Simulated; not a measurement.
Au: single-point calculation

Au (slab, 4 atoms in the cell), computed with DFT, PBE, plane waves, PAW, no spin polarisation.

Figures and captions count atoms from 1; the log counts them from 0 in places.

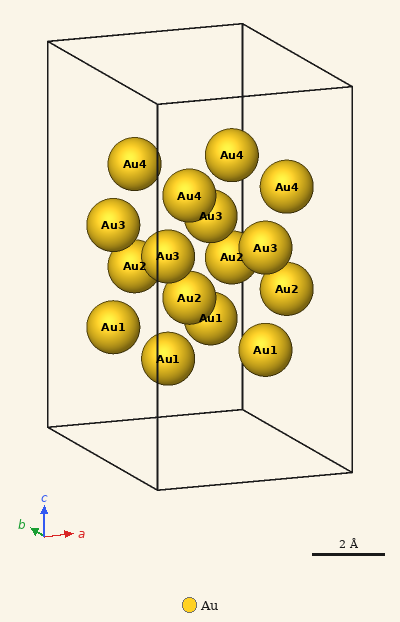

**Figure 1.** The input geometry (spheres-only view of the 2 × 2 repeat of the cell, with the vacuum cut short, seen slightly off an axis; atoms are numbered from 1 in the order of the input).

Input:
```yaml
crystal:
  lattice:
    - [2.9400990585, 0.0, 0.0]
    - [0.0, 4.1579279633, 0.0]
    - [0.0, 0.0, 20.4101]
  atoms:
    - { symbol: Au, position: [0.25, 0.25, 0.3990232499] }
    - { symbol: Au, position: [0.75, 0.75, 0.4566313438] }
    - { symbol: Au, position: [0.25, 0.25, 0.543368658] }
    - { symbol: Au, position: [0.75, 0.75, 0.6009767479] }
  periodic: [true, true, false]
kpoints:
  mp_grid: { grid: [8, 6, 1] }
scf:
  occupations: { method: fermi_dirac, width: 0.05 }
hamiltonian:
  xc: pbe
  pseudopotentials: { kind: paw }
output:
  forces: true
  stress: true
  eigenvalues: true
accuracy: high
```

Run as:
```bash
dft run input.yaml --threads 1 --pin off --max-ram 3584MiB --backend cpu --events-out ev --progress --plain --runs-dir out
```

The program's output:
```
Warning: crystal.periodic: the lattice vector that does not repeat stood 0.000° off the slab's normal, 20.410 Å along it as the deck builds it. The run solves the slab on a vector along the normal, 32.044 Å long, with every atom where it was (on the deck's vector they left 16.29 Å outside them, and the widest stretch free of ions among them is 1.77 Å). A fractional position that the run reports is one of the run's cell, which starts as this one, and not of the deck's: it goes into a deck with that cell's vectors. The slab on that cell runs as it stands in a deck that lists each atom with its symbol and moment, types crystal.periodic and leaves out crystal.checkpoint, crystal.saddle_side, crystal.structure_sha256, crystal.space_group, crystal.setting, crystal.reduce_to_primitive, crystal.supercell, crystal.defects and each atom's wyckoff. Where those keys changed the vectors of the plane, lay the indices of each lattice_plane and lattice_line anew on these rows. Along the normal they count this vector already. An outside_sphere can name other atoms there (type this run's as sites). In the order of the run's atom list the slab is: crystal.lattice: [[2.9400990585, 0.0, 0.0], [0.0, 4.1579279633, 0.0], [0.0, 0.0, 32.043782179059605]]; position: [0.25, 0.25, 0.25415552968357485]; position: [0.7500000000000001, 0.75, 0.29084866879986676]; position: [0.25, 0.25, 0.34609549474135354]; position: [0.7500000000000001, 0.75, 0.3827886313098688];
crystal.periodic: the lattice vector that does not repeat stood 0.000° off the slab's normal, 20.410 Å along it as the deck builds it. The run solves the slab on a vector along the normal, 32.044 Å long, with every atom where it was (on the deck's vector they left 16.29 Å outside them, and the widest stretch free of ions among them is 1.77 Å). A fractional position that the run reports is one of the run's cell, which starts as this one, and not of the deck's: it goes into a deck with that cell's vectors. The slab on that cell runs as it stands in a deck that lists each atom with its symbol and moment, types crystal.periodic and leaves out crystal.checkpoint, crystal.saddle_side, crystal.structure_sha256, crystal.space_group, crystal.setting, crystal.reduce_to_primitive, crystal.supercell, crystal.defects and each atom's wyckoff. Where those keys changed the vectors of the plane, lay the indices of each lattice_plane and lattice_line anew on these rows. Along the normal they count this vector already. An outside_sphere can name other atoms there (type this run's as sites). In the order of the run's atom list the slab is: crystal.lattice: [[2.9400990585, 0.0, 0.0], [0.0, 4.1579279633, 0.0], [0.0, 0.0, 32.043782179059605]]; position: [0.25, 0.25, 0.25415552968357485]; position: [0.7500000000000001, 0.75, 0.29084866879986676]; position: [0.25, 0.25, 0.34609549474135354]; position: [0.7500000000000001, 0.75, 0.3827886313098688];
Engine: dft, aarch64-unknown-linux-gnu
Pseudopotentials: kind: paw
Pseudopotential: Au, paw, valence charge 19, recommended cutoff 420 eV (normal), Au.paw
Functional definition: PBE
  parameter kappa = 0.804
  parameter beta = 0.06672455060314922
  exchange = pbe_x(kappa = kappa, mu = beta*pi^2/3)
  correlation = pbe_c(beta = beta)
Crystal: 4 atoms, lattice volume = 391.726 Å³
Basis set: ecut = 420 eV, 7615 PW (Γ), exchange–correlation on 48×64×486 points (8 copies of the dense FFT grid, shifted against one another)
Bands: 46, of which v1, the nominal top of the filled ones, is band 38 counted from 1 (37 counted from 0)
Symmetry: 8 space group operations
Space group: Pmmn (ITA 59), of the structure as read, at distance tolerance 7.3e-5 Å
k-points: 20 of 48
Non-local potential: Au, projectors of the file, l = 0: 3, l = 1: 2, l = 2: 2, l = 3: 1
PAW form: soft (Blöchl's): semilocal exchange-correlation on the pseudo side does not see the compensation charge
PAW one-centre angular grid: Au, 590 points (default); XC on 64 Gauss nodes
Initial density: superposition of atomic densities (neutral atoms: chi_scale 0, normalization atom), corrected by the library's trained network
Initial wavefunctions: pseudopotential atomic-orbital guess
Functional: x = pbe(κ = 0.804, μ = 0.2195149727645171), c = pbe(β = 0.06672455060314922)
SCF iter   1: F=—  HF=-52595.968544 eV  |F-HF|=—  |Δ(HF+E_count)|=         —  Δρ=1.74e-3  dr2=2.89e-2  ethr=1.77e-3  ⟨swp⟩=17.6  Hψ=6814  notcnv=0  defer=17
preconditioner: auto → LDOS  [insulator: Δε(μ)=0.291 eV  Ē_g=8.172 eV  σ=0.050 eV  W_gap=0.69  n_scr=50 (ndim 8)  ℏωp=12.4 eV  f_vac=0.764  D(μ)=0.70/eV (n_scr^D=4)  ε∞_Penn≈3.3  β→1.0]
SCF iter   2: F=—  HF=-52595.980902 eV  |F-HF|=—  |Δ(HF+E_count)|=   1.24e-2  Δρ=1.41e-3  dr2=3.53e-2  ethr=3.80e-5  ⟨swp⟩=4.0  Hψ=2454  notcnv=0  defer=41
SCF iter   3: F=—  HF=-52595.974985 eV  |F-HF|=—  |Δ(HF+E_count)|=   5.92e-3  Δρ=4.11e-4  dr2=1.53e-3  ethr=3.80e-5  ⟨swp⟩=2.8  Hψ=1758  notcnv=0  defer=41
SCF iter   4: F=—  HF=-52595.974682 eV  |F-HF|=—  |Δ(HF+E_count)|=   3.03e-4  Δρ=1.61e-4  dr2=1.54e-4  ethr=2.01e-6  ⟨swp⟩=3.9  Hψ=2169  notcnv=0  defer=41
SCF iter   5: F=—  HF=-52595.974662 eV  |F-HF|=—  |Δ(HF+E_count)|=   2.03e-5  Δρ=2.75e-5  dr2=2.70e-6  ethr=2.03e-7  ⟨swp⟩=2.5  Hψ=1647  notcnv=0  defer=41
SCF iter   6: F=—  HF=-52595.974677 eV  |F-HF|=—  |Δ(HF+E_count)|=   1.50e-5  Δρ=7.92e-6  dr2=2.19e-7  ethr=3.55e-9  ⟨swp⟩=3.6  Hψ=2328  notcnv=0  defer=41
iter 7 met the thresholds in force, and the SCF goes on for the forces or the stress (scf.convergence.dr2_threshold)
SCF iter   7: F=-52595.974677 eV  HF=-52595.974677 eV  |F-HF|=3.05e-8  |Δ(HF+E_count)|=   1.80e-7  Δρ=2.35e-6  dr2=2.51e-8  ethr=1.32e-10  ⟨swp⟩=27.6  Hψ=6179  notcnv=0
SCF iter   8: F=—  HF=-52595.974677 eV  |F-HF|=—  |Δ(HF+E_count)|=   2.93e-8  Δρ=6.31e-7  dr2=1.67e-9  ethr=3.30e-11  ⟨swp⟩=2.4  Hψ=1416  notcnv=0
SCF iter   9: F=—  HF=-52595.974677 eV  |F-HF|=—  |Δ(HF+E_count)|=   9.58e-9  Δρ=1.67e-7  dr2=1.32e-10  ethr=2.20e-12  ⟨swp⟩=3.1  Hψ=1798  notcnv=0
SCF iter  10: F=-52595.974677 eV  HF=-52595.974677 eV  |F-HF|=4.87e-10  |Δ(HF+E_count)|=   1.28e-9  Δρ=6.24e-8  dr2=8.22e-12  ethr=1.00e-12  ⟨swp⟩=10.7  Hψ=4581  notcnv=0
SCF 1 converged in 10 iterations: F = -52595.974677 eV  dr2 = 8.22e-12
  greatest PAW one-centre occupation: 1.000 electrons in one spin orbital (limit 2), on the Au atom at site 2 (counted from 0), in its partial waves of l = 0
```

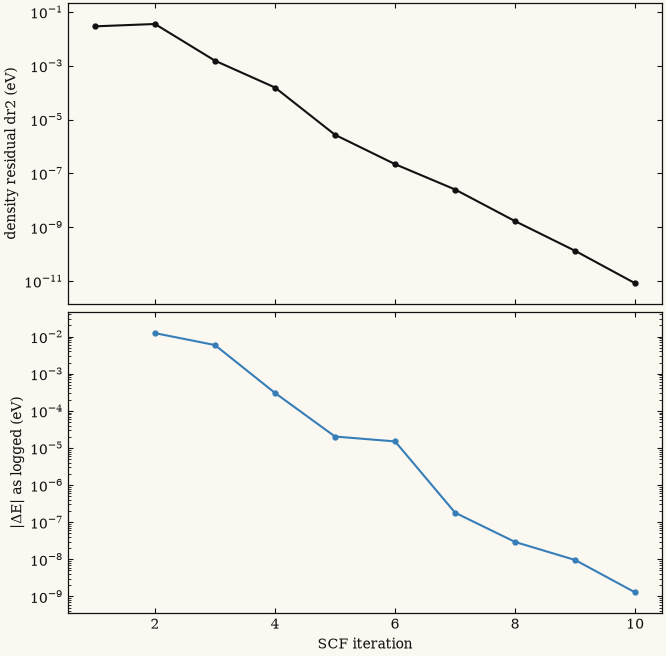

**Figure 2.** Convergence of the self-consistent field: density residual dr2 and size of the energy change against the SCF iteration. The residual falls almost steadily, with no more than small rises.

```
SCF converged after 10 iterations
Free energy (F): -52595.974677 eV
Harris-Foulkes:  -52595.974677 eV  (|F-HF|=4.87e-10)
Internal energy: -52595.968515 eV  (E = F + TS)
E sigma→0 (E₀):  -52595.971596 eV
Entropy (-TS):   -0.006162 eV (-1.540 meV/atom)
Fermi energy:    -5.014599 eV
--- Per-component energies (eV) ---
  E_band       = -2728.000338
  E_kinetic    = 2416.701058
  E_local      = -269706.440889  (includes V_loc(G=0)·N_el)
  E_nonlocal   = 298.133831
  E_hartree    = 133403.999024
  E_xc         = -908.397265
  E_vxc        = -1095.668335  (∫ρ·V_xc dr)
  E_paw        = -38828.114396  (= ΣΔE_a)
  E_vpaw       = -1448.730085  (= ΣTr[D̂ρ^β])
  E_aug_tail   = 0.005705  (compensation charges beyond the density's cutoff)
  E_ewald      = 120728.144417
  E_smearing   = -0.006162  (= −TS)
  E_closure    = 0.000000  (closes the sum)
  Σ components = -52595.974677   (vs F -52595.974677, Δ=0.00e0)
--- Forces (eV/Å), atoms counted from 1 ---
  atom   1  Au     0.00000000     0.00000000    -0.01860424
  atom   2  Au     0.00000000     0.00000000    -0.00417055
  atom   3  Au     0.00000000     0.00000000     0.00417055
  atom   4  Au     0.00000000     0.00000000     0.01860424
  max |Σ_I F_I| component: 0.00e0 eV/Å
--- 2D stress c σ (N/m, compression-positive) ---
       -4.728259       0.000000       0.000000
        0.000000       0.767342       0.000000
        0.000000       0.000000       0.000000
  P = ½ c Tr σ = -1.9805 N/m
--- Band table (eV; the first three rows and the last of 20) ---
  k-point 0: bands = ["-110.0560", "-110.0535", "-109.7002", "-109.7002", "-61.5593", "-61.5209", "-61.5044", "-61.4883", "-61.4755", "-61.4540", "-61.1738", "-61.1732", "-61.1505", "-61.1503", "-61.0945", "-61.0901", "-13.1729", "-11.4421", "-11.0609", "-10.5258", "-10.0713", "-9.4192", "-9.1522", "-9.0906", "-9.0726", "-8.6451", "-8.5939", "-8.5348", "-8.5164", "-8.0832", "-7.9649", "-7.7892", "-7.5009", "-7.4125", "-7.0897", "-7.0367", "-6.6858", "-6.3552", "-5.4221", "-2.0843", "-2.0749", "-0.3155 (-0.3246°)", "0.0491 (-0.0269°)", "0.6939", "0.8356", "1.1111"]
  k-point 1: bands = ["-110.0558", "-110.0536", "-109.7002", "-109.7002", "-61.5549", "-61.5255", "-61.5024", "-61.4885", "-61.4710", "-61.4573", "-61.1747", "-61.1742", "-61.1538", "-61.1522", "-61.0921", "-61.0890", "-12.8997", "-11.4000", "-10.9783", "-10.5655", "-10.1202", "-9.4980", "-9.0854", "-9.0461", "-9.0152", "-8.8137", "-8.5979", "-8.4986", "-8.2687", "-8.1305", "-7.9087", "-7.8233", "-7.5356", "-7.3375", "-7.1002", "-6.9993", "-6.5796", "-6.4628", "-5.1389", "-4.0118", "-1.7605", "-1.2014 (-1.2014°)", "-0.0609 (-0.0707°)", "0.3987", "0.9428", "1.3847"]
  k-point 2: bands = ["-110.0553", "-110.0540", "-109.7003", "-109.7003", "-61.5451", "-61.5322", "-61.4978", "-61.4897", "-61.4660", "-61.4634", "-61.1764", "-61.1760", "-61.1590", "-61.1562", "-61.0882", "-61.0870", "-12.1695", "-11.3496", "-10.8047", "-10.7469", "-9.9920", "-9.5709", "-9.3057", "-8.9680", "-8.9415", "-8.8454", "-8.6684", "-8.5198", "-8.4018", "-7.9204", "-7.7693", "-7.5751", "-7.2084", "-7.1888", "-7.0289", "-7.0142", "-6.6803", "-6.5388", "-6.0454", "-4.2929", "-3.8920", "-1.8160", "0.5222 (0.5194°)", "0.6841 (0.6731°)", "1.3626", "1.6821"]
  k-point 19: bands = ["-110.0516", "-110.0516", "-109.6973", "-109.6973", "-61.5996", "-61.5996", "-61.5283", "-61.5283", "-61.4561", "-61.4561", "-61.2521", "-61.2521", "-61.1507", "-61.1507", "-61.0854", "-61.0854", "-10.9345", "-10.9345", "-9.9158", "-9.9158", "-9.8445", "-9.8445", "-9.2123", "-9.2123", "-8.7721", "-8.7721", "-8.6982", "-8.6982", "-7.6891", "-7.6891", "-7.6255", "-7.6255", "-6.7155", "-6.7155", "-6.6769", "-6.6769", "-4.0314", "-4.0314", "-1.8054", "-1.8054", "-1.2783", "-1.2783", "-1.1315", "-1.1315", "2.3375", "2.3375"]
  ° read free of the cell's end (the report's vacuum.weakly_bound_levels)
```

Results in brief:

| quantity | value |
| --- | --- |
| outcome | converged |
| electrons treated | 76 |
| free energy | −52595.9747 eV |
| Fermi energy | −5.015 eV |
| largest force (length of the vector) | 0.019 eV/Å |
| hardware | 1 thread of Arm Neoverse V1, 24 GiB of memory available, shared host |
| wall time | 32 s |
| peak memory | 0.65 GiB |

Notes:

Settings chosen away from the usual ones: kpoints.mp_grid.grid = [8, 6, 1], accuracy = "high". These settings are looser than, or depart from, a standard set-up, so the numbers are not reference values for this system. Spin–orbit coupling is left out, which matters for Au.
